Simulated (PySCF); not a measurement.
CuF

```yaml
atoms:
  - { symbol: Cu, position_ang: [0.0000, 0.0000, -0.4104] }
  - { symbol: F, position_ang: [0.0000, 0.0000, 1.3596] }
```

Method: PBE0/def2-TZVPPD, non-relativistic Hamiltonian with scalar-relativistic core potentials where named, at a bond length of 1.770 Å (PySCF 2.14.0).

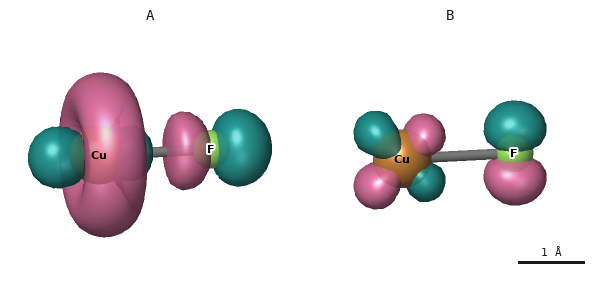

Figure 1. Two frontier orbitals, each drawn at the value that holds 80 % of its norm (teal and pink are the two phases), in no order; of a degenerate pair one member is drawn.

Label each orbital by symmetry, say whether it is occupied, and order them by energy.

Answer. Orbital B: π, occupied, −7.84 eV; shared between the atoms (Cu 65 %, F 35 %).
Orbital A: σ, occupied, −7.50 eV; mainly on Cu (80 %).

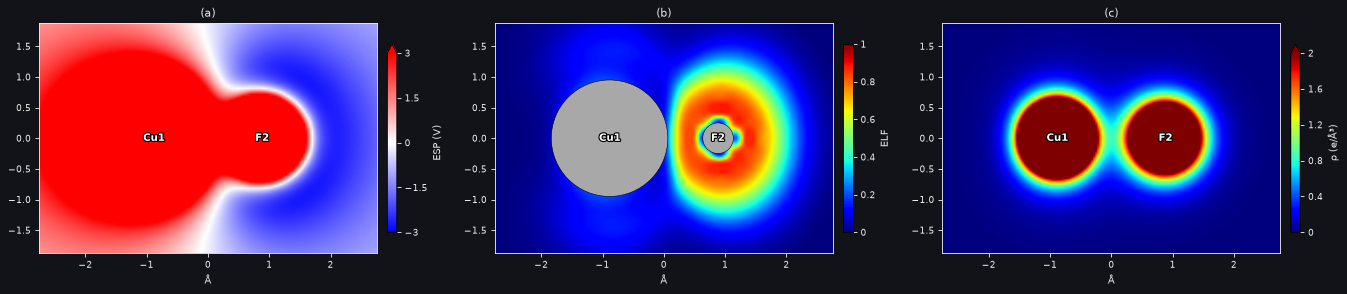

Figure 2. (a) electrostatic potential; (b) ELF; (c) electron density on a plane that holds the molecular axis. Grey discs cover the atomic cores in the ELF map.

Interpret the plot.

Answer. Atoms in the plane: Cu and F. Cu–F (1.77 Å): ρ at the midpoint is about 0.84 e/Å³; the ELF peaks at about 0.85 in the valence shell of F, 0.5 Å from its nucleus, and is about 0.15 at the midpoint. Outside the dense part of the molecule the potential is most negative (−2.7 V) near F2.

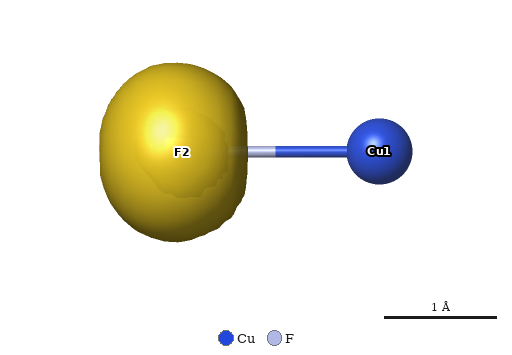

Figure 3. Isosurface of the electron localisation function at 0.75 (yellow), seen from one side. Only the valence region is drawn (cores and ρ < 0.01 e/Å³ removed).

What do the ELF domains correspond to?

Answer. The ELF exceeds this value in one region wrapped around F (its valence shell).
